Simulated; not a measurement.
# Relaxation around Zn on the C site in C

Zn on the C site in C, a crystal with space group Fd3̄m: neutral, in a supercell of 128 atoms. The atoms were relaxed with PBEsol.

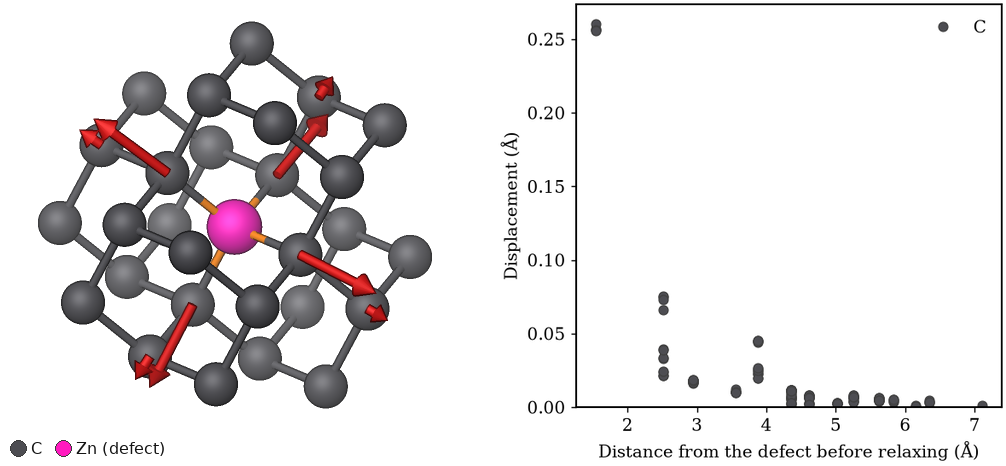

Left: the surroundings of the defect before relaxing, with arrows 6 times as long as the displacements. Right: how far each other atom moves.

The nearest neighbours of the Zn atom are four C. Their distance from it grows from 1.54 to 1.79 Å on average. The largest displacement of another atom is 0.26 Å; beyond 5.0 Å, half the shortest distance between a defect and its periodic image, no atom moves by more than 0.01 Å.

Cost of the run (relaxation of atoms, PBEsol, ZnC127, 128 atoms, k-mesh 1×1×1, cutoff 420 eV): 2.8 min of wall time on 4 threads of Arm Neoverse V1, shared host.
